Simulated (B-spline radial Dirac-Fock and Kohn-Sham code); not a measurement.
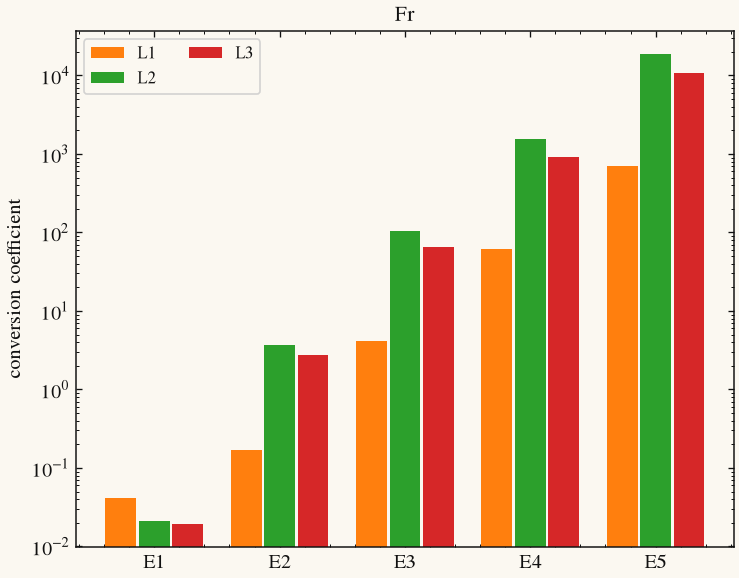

Internal conversion coefficients by shell for electric multipoles at a transition energy of 100 keV (K and L shells). The figure is for francium (Z = 87). Level of theory: a Dirac–Hartree–Slater potential of the neutral atom, no hole, surface-current nucleus; calculated with a radial B-spline solver.

> How does the sum of the shells shown change with multipole order?

From 0.0823 for E1 to 29900 for E5.

> Which of the shells shown converts most for E5?

L2, with α = 18600 out of 29900 for those shown.

> What are the L1 : L2 : L3 ratios for E5?

0.0664 : 1.75 : 1.
